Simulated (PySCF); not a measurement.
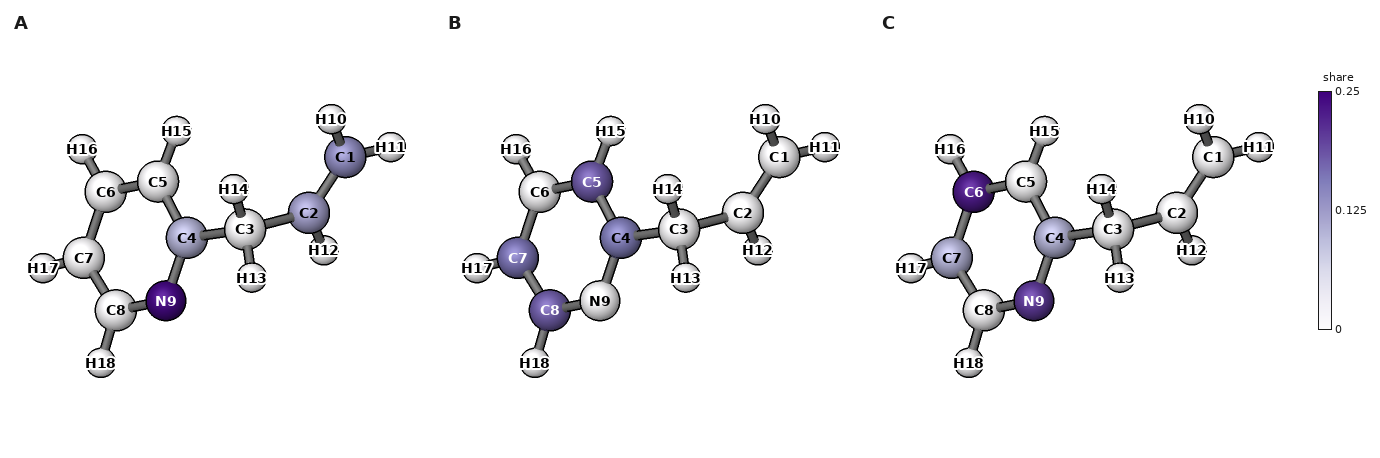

Each panel colours the atoms by their Löwdin share in one orbital (up to four of the largest shares; other atoms are shown as zero). Computed geometry: GFN2-xTB optimisation. No frequency run is at hand to confirm it as a minimum. Method: PBE0/def2-SVPD (PySCF 2.14.0).

> The panels show the HOMO, LUMO, LUMO+1, in some order. Which is which?

A: HOMO, −7.22 eV; N9 0.24, C1 0.14, C2 0.12, C4 0.10
B: LUMO+1, −0.52 eV; C5 0.18, C8 0.18, C7 0.16, C4 0.15
C: LUMO, −0.81 eV; C6 0.23, N9 0.20, C7 0.10, C4 0.10

The TDDFT PBE0/def2-SVPD run behind this (18 atoms in its input) took 53 s of wall time on one thread of Arm Neoverse V2, with a peak memory of 1 GiB. The host was shared, so the time is rough.
